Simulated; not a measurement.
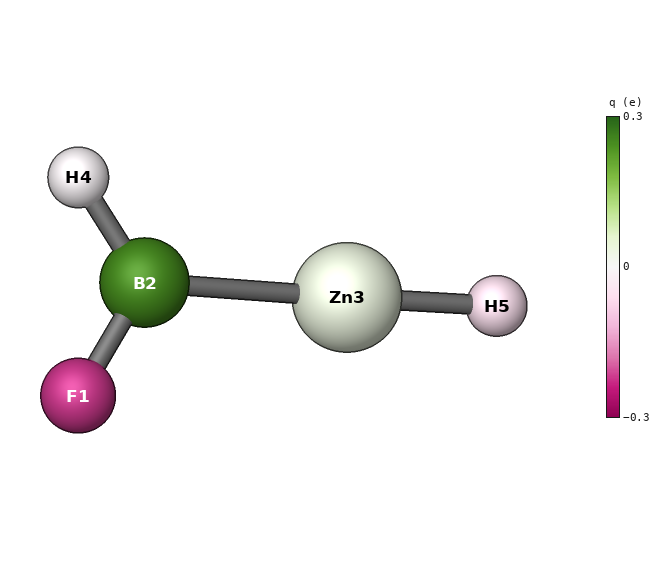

Atoms are coloured by their Mulliken charges. The geometry was computed by an optimisation with PBE0-D4/def2-TZVP. No frequency run is at hand to confirm it as a minimum. Method: RKS PBE0-D4/def2-TZVP.

Which atom carries the highest charge (most positive or least negative)?

B2 (0.25 e).

And the lowest?

F1 (−0.22 e).

List the Mulliken charges.

```json
{"atom": "F1", "value (e)": "−0.22"}
{"atom": "B2", "value (e)": "0.25"}
{"atom": "Zn3", "value (e)": "0.03"}
{"atom": "H4", "value (e)": "−0.01"}
{"atom": "H5", "value (e)": "−0.06"}
```

Mulliken values depend strongly on the basis set and can even reverse the polarity of a bond.

Timing: the PBE0-D4/def2-TZVP relaxation behind this (5 atoms in its input) took 23 s of wall time on 2 threads of Intel Xeon Platinum 8488C. The host was shared, and the program was a development build.
